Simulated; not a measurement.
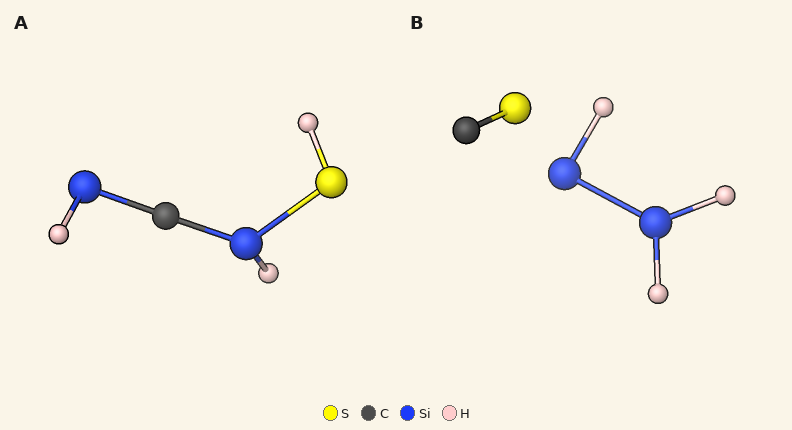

2 stationary structures of one formula. The species has charge −1 and is a spin singlet. Geometries: PBE-D4/def2-SVPD. Electronic energies: PBE-D4/def2-SVPD, without zero-point energy. No frequency run is at hand to confirm each as a minimum. Each is one conformer, not always the lowest.

### Rank them by energy, lowest first.

A is lowest (C1); B lies 1.654 eV above it (C1).

Time and hardware: of two timed runs behind this (inputs of 7 atoms), the shorter took 56 s of wall time and the longer 96 s, on 2 threads of Arm Neoverse V1. The hosts were shared, so the times are rough. The program was a development build.
